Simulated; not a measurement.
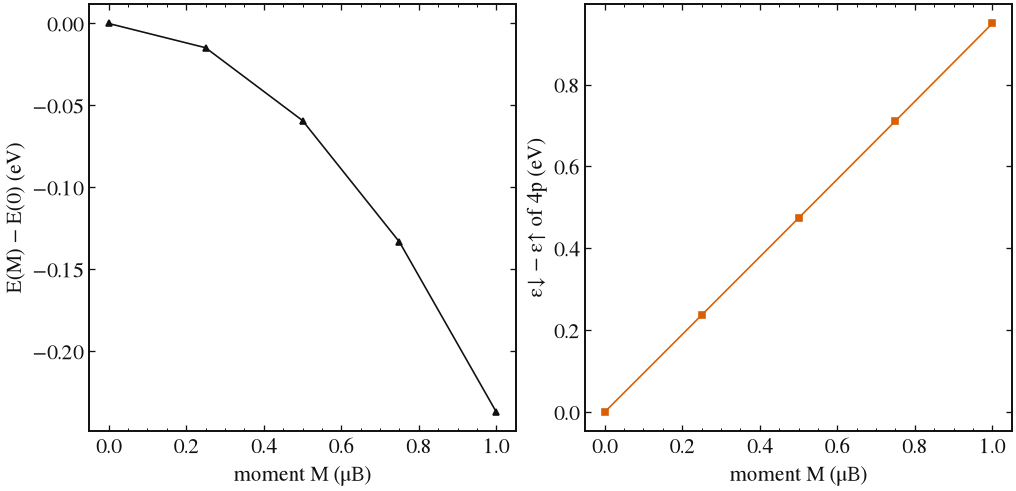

For Kr⁺ in [Ar] 3d10 4s2 4p5, the spin moment of the 4p shell is fixed at a series of values. All numbers are computed, not measured: non-relativistic Kohn-Sham, TPSS, spin-polarised, spherical densities, point nucleus (the in-house radial solver). The plot shows the energy and the exchange splitting.

> Describe both curves.

The energy falls with the moment, to −0.237 eV at M = 1 μB, the largest moment run; with one electron or hole in the shell the exact energy would hardly depend on M, so most of the fall is the functional's fractional-spin error. A fit E = −I M²/4 gives an exchange integral I of about 0.95 eV, and the exchange splitting grows nearly in proportion to M, to 0.949 eV (0.95 eV per μB).

Timing: 5 timed runs behind this needed 0.15 s of wall time each, on one thread (processor not recorded).
